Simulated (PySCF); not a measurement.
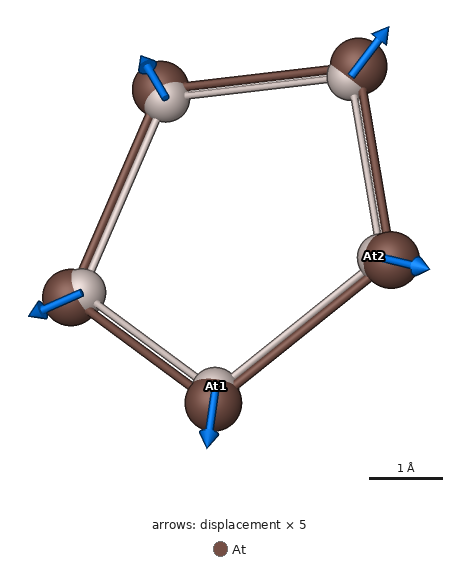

A relaxation of At$_{5}$ (charge +1). The starting structure is drawn faded, the final one solid; blue arrows show the displacements, magnified 5 times. The two geometries are superimposed by the best rigid fit.

A ball-and-stick model, seen at a tilt.

The calculation used RKS B3LYP, At def2-SVP with ECP60; non-relativistic Hamiltonian with scalar-relativistic core potentials; density fitting (PySCF). (symmetry kept (D5h))

### What did the optimiser do to the structure, and how much energy did it gain?

The energy falls by 12.7 kcal/mol in 4 geometry steps. Largest force component: 1.4 eV/Å at the start, 0.0036 eV/Å at the end. The largest moves after the best rigid fit, 0.18 Å, are those of At atoms. Among the contacts that change: At–At 3.001 → 3.209 Å. Cost: 34 s on 4 threads of Intel(R) Xeon(R) Platinum 8375C CPU @ 2.90GHz (Ice Lake), with other jobs on the host, peak memory 1.1 GiB.
